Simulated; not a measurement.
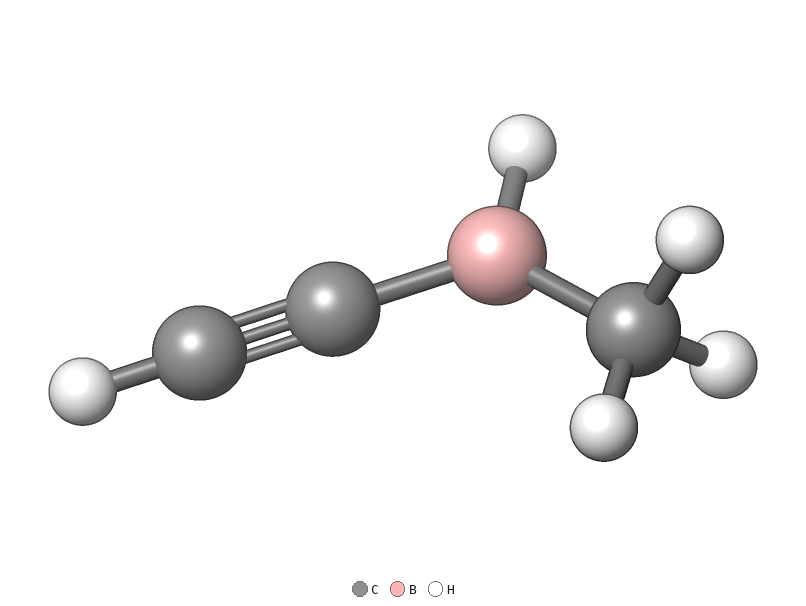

Computed geometry: PBE-D4/def2-SVP optimisation. No frequency run is at hand to confirm it as a minimum.

Give the structural formula.

SMILES: C#CBC

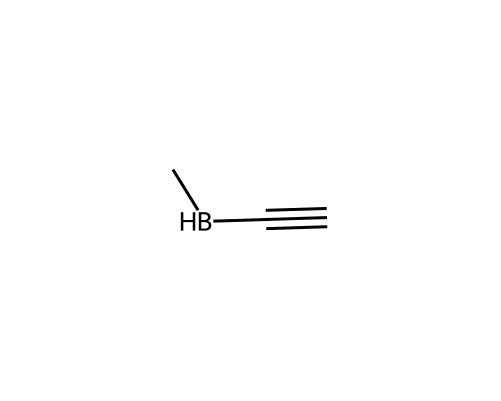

The run behind this (9 atoms in its input) took 3.6 s (wall time) on 4 threads (processor not recorded). The program was a development build.
